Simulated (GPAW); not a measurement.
**Co films on Re(0001): 1 to 6 layers**

How do surface and interface change the moments of a thin Co film?

Calculated with GPAW 26.7.0; PBE; plane waves with GPAW's PAW setups, scalar-relativistic.

### Step 1. Starting point

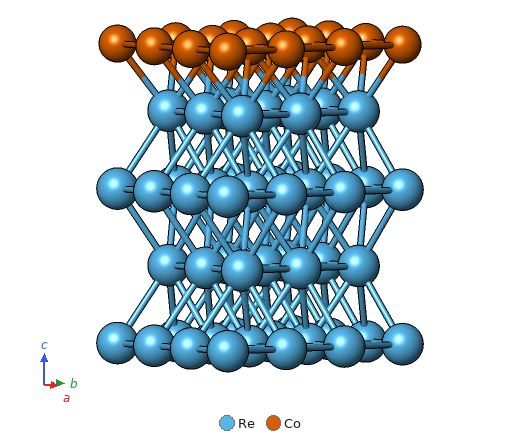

Start, viewed from the side, with the c axis up; rhenium blue, cobalt orange. 3×3×1 cells are drawn. Some periodic images of atoms are drawn too.

The cell holds 5 atoms: 4 Re and 1 Co. Cell: a = 2.761 Å, b = 2.761 Å, c = 20.634 Å, α = 90.0°, β = 90.0°, γ = 120.0°. Model film: ideal sites on the in-plane mesh of the substrate or spacer, layer spacings from atomic volumes, unrelaxed, 12 Å of vacuum. Vacuum lies along c.

This is the thinnest of the films shown.

### Step 2. The first case, n = 1

This run shows input and output; the others differ in the layers and in the signs of the starting moments.

order1.py reads:

```python
import json
import numpy as np
from ase import Atoms
from ase.parallel import paropen, parprint
from gpaw import GPAW

atoms = Atoms(['Re', 'Re', 'Re', 'Re', 'Co'],
    cell=[[2.761, 0.0, 0.0],
         [-1.3805, 2.391096, 0.0],
         [0.0, 0.0, 20.633987]],
    scaled_positions=[[0.0, 0.0, 0.290782],
         [0.333333, 0.666667, 0.398695],
         [0.0, 0.0, 0.506607],
         [0.333333, 0.666667, 0.614519],
         [0.0, 0.0, 0.709218]],
    pbc=True,
    magmoms=[0.0, 0.0, 0.0, 0.0, 1.8])
atoms.calc = GPAW(mode={'name': 'pw', 'ecut': 450},
    xc='PBE',
    kpts={'size': (18, 18, 1), 'gamma': True},
    occupations={'name': 'fermi-dirac', 'width': 0.05},
    convergence={'density': 1e-05, 'energy': 1e-05},
    maxiter=200,
    mixer={'name': 'pulay', 'beta': 0.03, 'nmaxold': 8, 'weight': 100},
    symmetry={'tolerance': 1e-4},
    txt='order1.txt')
e = atoms.get_potential_energy(force_consistent=True)
res = {'free_energy': e, 'energy_sigma0': atoms.get_potential_energy(), 'fermi_energy': atoms.calc.get_fermi_level()}
res['moments'] = atoms.get_magnetic_moments().tolist()
res['total'] = atoms.get_magnetic_moment()
parprint('site moments (muB):', np.round(res['moments'], 3))
parprint(f"total moment: {res['total']:.3f} muB")
parprint(f'free energy: {e:.6f} eV')
atoms.calc.write('order1.gpw')
with paropen('results.json', 'w') as f:
    json.dump(res, f)
```

Command:

```console
> OMP_NUM_THREADS=1 mpirun -n 4 gpaw python order1.py > order1.log
```

Numbers of over 12 decimals in the logs are rounded to 6 here.

The log of the run:

```text
site moments (muB): [ 0.057  0.017  0.048 -0.016  1.373]
total moment: 1.458 muB
free energy: -52.366916 eV

--- order1.txt ---
Input parameters:
  mode=PW(ecut=450),
  convergence={'density': 1e-05, 'energy': 1e-05},
  kpts=MonkhorstPack(size=(18, 18, 1), gamma=True),
  maxiter=200,
  mixer=Pulay(name='pulay', nmaxold=8, beta=0.03, weight=100, sigma=0.015, g_ss=None),
  occupations=Occupations(name='fermi-dirac', width=0.05),
  symmetry=Symmetry(tolerance=0.0001),
  xc=XC(name='PBE')

Diagonalizing LCAO Hamiltonian
Converting LCAO to pw mode

       Co

        Re

       Re

        Re

       Re

Atoms  # Å, Bohr magnetons
|   | symbol |         x |        y |         z |    initial magnetic moments |
|---|--------|-----------|----------|-----------|-----------------------------|
| 0 |     Re |  0.000000 | 0.000000 |  5.999992 | ( 0.0000,  0.0000,  0.0000) |
| 1 |     Re | -0.000001 | 1.594065 |  8.226667 | ( 0.0000,  0.0000,  0.0000) |
| 2 |     Re |  0.000000 | 0.000000 | 10.453322 | ( 0.0000,  0.0000,  0.0000) |
| 3 |     Re | -0.000001 | 1.594065 | 12.679977 | ( 0.0000,  0.0000,  0.0000) |
| 4 |     Co |  0.000000 | 0.000000 | 14.633995 | ( 0.0000,  0.0000,  1.8000) |

Number of symmetries: 6

BZ-sampling:
  Number of BZ points: 324
  Number of IBZ points: 37

  Monkhorst-Pack size: [18, 18, 1]
  Monkhorst-Pack shift: [0.027778, 0.027778, 0.0]

Plane wave coefficients: 2984
Cutoff: 450.000000 eV

Spin-components: 2 (collinear spins)
Bands:           42
Projectors:      30
Spin-degeneracy: 1
Datatype:        complex128

Parallelization:
  kpt:    4
  domain: 1
  band:   1

Density:
  Valence electrons: 61.0
  Components: 2
  Grid points: [ 14  14 105]
  Charge: 0.0  # |e|

Potential:
  Grid points: [ 14  14 105]

[... setups left out ...]
Reference energy: -1852652.931969  # eV

convergence criteria:
- Maximum integral of absolute [dens]ity change: 1e-05 electrons / valence electron
- Maximum [total energy] change in last 3 cyles: 1e-05 eV / valence electron
- Maximum integral of absolute [eigenst]ate change: 4e-08 eV^2 / valence electron
maximum number of iterations: 200

SCF iterations
|iter     |      energy | eigst |  dens |  magmom |
|---------|-------------|-------|-------|---------|
|iter:   1|       0s |  -54.968835 | +0.33 |       |  +1.8018|
|iter:   2|       3s |  -58.053714 | -1.06 | -0.93 |  +1.7697|
|iter:   3|       7s |  -53.626860 | -1.49 | -0.85 |  +1.7772|
|iter:   4|      11s |  -53.413336 | -2.57 | -1.07 |  +1.7644|
|iter:   5|      15s |  -52.876376 | -1.82 | -1.11 |  +1.7191|
|iter:   6|      19s |  -52.730320 | -1.58 | -1.25 |  +1.6750|
|iter:   7|      23s |  -52.474343 | -2.19 | -1.23 |  +1.6487|
|iter:   8|      27s |  -52.380700 | -2.49 | -1.36 |  +1.6345|
|iter:   9|      31s |  -52.281885 | -1.86 | -1.44 |  +1.5543|
|iter:  10|      35s |  -52.285774 | -2.86 | -1.83 |  +1.5551|
[... 30 iterations left out ...]
|iter:  41|     145s |  -52.344377c| -7.62c| -4.44 |  +1.4557|
|iter:  42|     147s |  -52.344380c| -7.61c| -4.54 |  +1.4563|
|iter:  43|     149s |  -52.344381c| -7.93c| -4.66 |  +1.4565|
|iter:  44|     151s |  -52.344383c| -7.61c| -4.70 |  +1.4571|
|iter:  45|     153s |  -52.344384c| -8.11c| -4.69 |  +1.4571|
|iter:  46|     155s |  -52.344383c| -7.87c| -4.70 |  +1.4571|
|iter:  47|     157s |  -52.344383c| -8.34c| -4.86 |  +1.4571|
|iter:  48|     158s |  -52.344383c| -8.17c| -4.90 |  +1.4571|
|iter:  49|     160s |  -52.344385c| -7.80c| -4.97 |  +1.4575|
|iter:  50|     162s |  -52.344385c| -8.47c| -5.22c|  +1.4576|

Converged in 50 steps
Energy contributions relative to reference atoms: (reference = -1852652.931969)

Energy contributions:
  Kinetic:          11.906618
  Coulomb:         -18.360757
  Zero:              0.401847
  External:          0.000000
  Xc:              -46.269563
  Entropy:          -0.045061
  Spinorbit:         0.000000
  ----------------------------
  Free energy:     -52.366916
  Extrapolated:    -52.344385

dipole moment: (-20.650666, -18.593212, 0.062959)  # |e|*Ang

Total magnetic moment: (0.000000, 0.000000, 1.457561)

Local magnetic moments
|        x |        y |         z |
|----------|----------|-----------|
| 0.000000 | 0.000000 |  0.056633 |  # Re   0
| 0.000000 | 0.000000 |  0.017368 |  # Re   1
| 0.000000 | 0.000000 |  0.048199 |  # Re   2
| 0.000000 | 0.000000 | -0.015922 |  # Re   3
| 0.000000 | 0.000000 |  1.373348 |  # Co   4

Fermi level: 4.884
Eigenvalues  # (at kpt = [-0.000, -0.000, 0.000])
| band index |      eig [eV] | occ [0-1] |      eig [eV] | occ [0-1] |
|------------|---------------|-----------|---------------|-----------|
|          0 |       -37.476 |     1.000 |       -37.458 |     1.000 |
|        ... |               |           |               |           |
|         25 |         3.192 |     1.000 |         3.521 |     1.000 |
|         26 |         3.386 |     1.000 |         3.877 |     1.000 |
|         27 |         3.474 |     1.000 |         3.877 |     1.000 |
|         28 |         3.474 |     1.000 |         4.067 |     1.000 |
[...]
|         37 |         6.739 |     0.000 |         6.838 |     0.000 |
|         38 |         6.739 |     0.000 |         6.838 |     0.000 |
|         39 |         7.681 |     0.000 |         7.746 |     0.000 |
|        ... |               |           |               |           |
|         41 |         8.133 |     0.000 |         8.172 |     0.000 |

No gap
No difference between direct/indirect transitions
```

Elapsed: 2.9 min, on 4 MPI ranks of Arm Neoverse V1, shared host; peak memory 0.96 GiB; 11 min of CPU time.

Spin moment in the augmentation sphere by atom:

```
atom  spin moment in the augmentation sphere (μB)
 Re1                                         0.06
 Re2                                         0.02
 Re3                                         0.05
 Re4                                        -0.02
 Co5                                         1.37
```

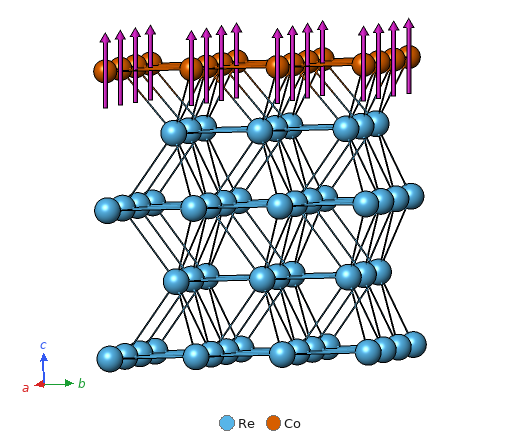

Spin moment in the augmentation sphere as arrows, the longest 1.37 μB. Up and down stand for the sign. Arrows give size and sign along the axis of quantisation, drawn up and down the page. 3×3×1 cells are drawn. Some periodic images of atoms are drawn too.

### Step 3. The series

Moments are those inside the augmentation spheres, from the interface outwards, for the parallel start.

```
n                Co moments (μB)  mean (μB)  net moment (μB a cell)  substrate atom next to the film (μB)  cost of turning the top layer (meV)
1                           1.37       1.37                    1.46                                 -0.02                                    -
2                      1.35 1.87       1.61                    3.22                                 -0.06                                    -
3                 1.18 1.72 1.85       1.59                    4.70                                 -0.06                                    -
4            1.19 1.63 1.76 1.85       1.61                    6.31                                 -0.05                                    -
5       1.18 1.62 1.66 1.75 1.86       1.62                    7.95                                 -0.05                                    -
6  1.18 1.63 1.66 1.66 1.76 1.86       1.62                    9.54                                 -0.06                                    -
```

A dash: one layer only, the run did not finish, or the turned layer did not last.

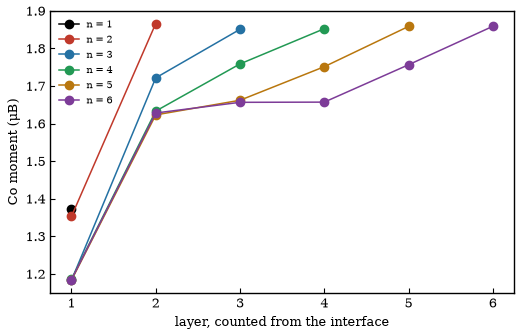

Layer moments for each thickness.

### Step 4. Summary of results

```
mean moment, first and last row     : 1.37 and 1.62 μB
interface, middle, surface at n = 6 : 1.18, 1.66, 1.86 μB
```

In words: The mean moment goes from 1.37 μB at n = 1 to 1.62 μB at n = 6. In the last film the surface layer lies +0.20 μB and the interface layer -0.47 μB from the middle. The films are strained onto the substrate's mesh and unrelaxed, which shifts moments; at most one other alignment was tried, and spin–orbit coupling is left out.

[Logs and program files are shortened in this print: banners, set-up blocks, solver, clock and traceback lines can be left out without a mark of their own.]

[Logs are printed without paths, hosts, clocks, repeated set-up lines and the standing remarks that a program may print on its own settings, such as how far it seeks lower states.]

[Hosts, paths, dates, database ids (printed as entryN), source tags and the programs' standing remarks are cut or masked in the printed files.]

[Where a cell is said to come from a database of computed structures, the database is the Materials Project.]
